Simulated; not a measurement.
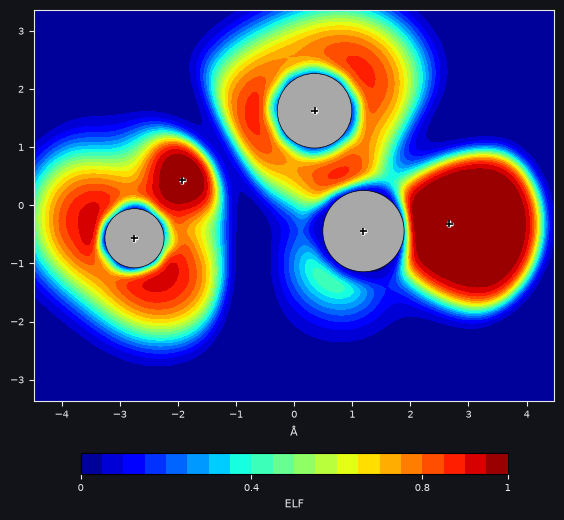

The electron localisation function on a plane through atoms (crosses mark nuclei in the plane; grey discs cover the cores).

The calculation used RKS PBE0-D4/def2-TZVPP.

Candidates:
A. BrGeH$_{5}$O
B. BrH$_{3}$Si···HCl
C. C$_{3}$H$_{10}$Si

Which system is this?

Answer. Candidate B: BrH$_{3}$Si···HCl on the plane of atoms H4, Si1 and Br7, which holds Si, Cl, H and Br. Br7···H6 (2.58 Å): the ELF dips to about 0.10 between them. Si–Br (2.23 Å): the ELF peaks at about 0.85 between the atoms; a polar covalent bond.

Time and hardware: 3 timed runs behind this (PBE0-D4/def2-TZVPP) needed 1.9 to 3 s of wall time each, on 4 threads of Arm Neoverse V1 or Arm Neoverse V2. Shared hosts; development build.
